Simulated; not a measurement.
System: Am²²⁺ (Z = 95, 73 electrons), configuration [Xe] 4f14 5d5 (high spin). Method: non-relativistic Kohn-Sham, PBE, spin-polarised, spherical densities, point nucleus; computed with the in-house radial solver.

```
Z 95
configuration [Xe] 4f14 5d5
relativity non-relativistic
functional pbe,pbe
spin polarised
nucleus point
```

Wanted: the radial spin density.

The curve integrates to 5 unpaired electrons, held by 5d (+5). Its largest value, 9.94 electrons/bohr, lies near r = 0.71 bohr. Regions of the opposite sign are negligible. At the nucleus the spin density is −6.35 bohr⁻³.

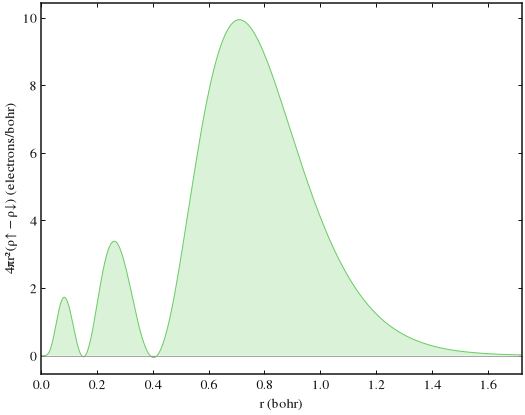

The run behind this needed 0.38 s of wall time on one thread (processor not recorded).
